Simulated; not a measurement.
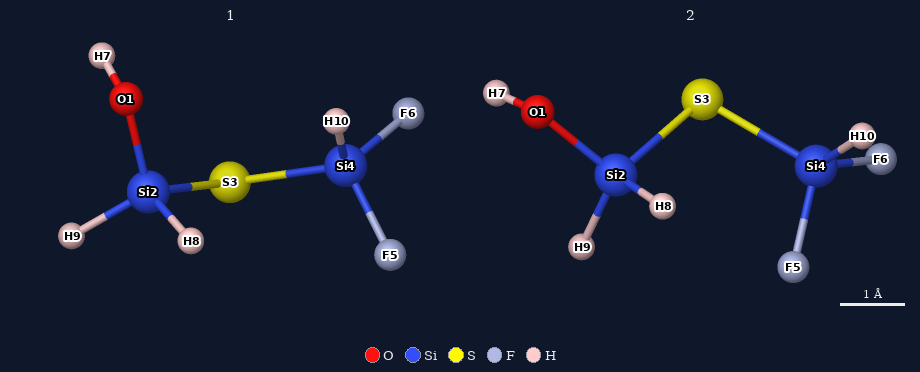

Two geometries of Si2H4SOF2, drawn at one scale. One is the start of a relaxation, the other its converged end. Style: ball-and-stick. Shown at a tilt.

These are results of RKS PBE0-D4/def2-TZVP, not measurements. Settings: force threshold 0.005 eV/Å; at most 150 steps.

### Which of the two is the end point?

Structure 1 is the relaxed one. The start comes from PBE-D4/def2-SVP. The atom that moves furthest after the best rigid fit is S3 (1.42 Å). Largest moves by element: S 1.42 Å, H 1.19 Å, F 0.91 Å, O 0.79 Å, Si 0.30 Å. Near-neighbour distances that change, for instance: Si4–F5 1.634 → 1.584 Å, Si2–S3 2.194 → 2.148 Å, Si4–F6 1.624 → 1.583 Å, O1–Si2 1.672 → 1.637 Å. Among the angles between lasting bonds that change: S3–Si2–H9 107.9° → 103.4°, O1–Si2–S3 109.1° → 112.8°, Si2–O1–H7 115.8° → 118.3°. Among other motions, groups turn about Si2–S3 by about 70°, S3–Si4 by about 55°. The energy falls by 17.3 kJ/mol in 31 accepted moves (35 points after the start). The largest force component goes from 1.4 to 0.0036 eV/Å. The line search rejected the trial steps at points 12, 20, 26, 34 of the run, counted from 0. The forces were under the threshold at step 28 (counted from 0), but the run went on from there.

The PBE0-D4/def2-TZVP relaxation behind this (10 atoms in its input) took 87 s of wall time on 4 threads of Intel Xeon 6975P-C. Launch command: `dft run in.yaml --threads 4 --pin off --events-out ev --progress --plain --max-ram 10444MiB`. The host was shared with other jobs. The program was a development build.
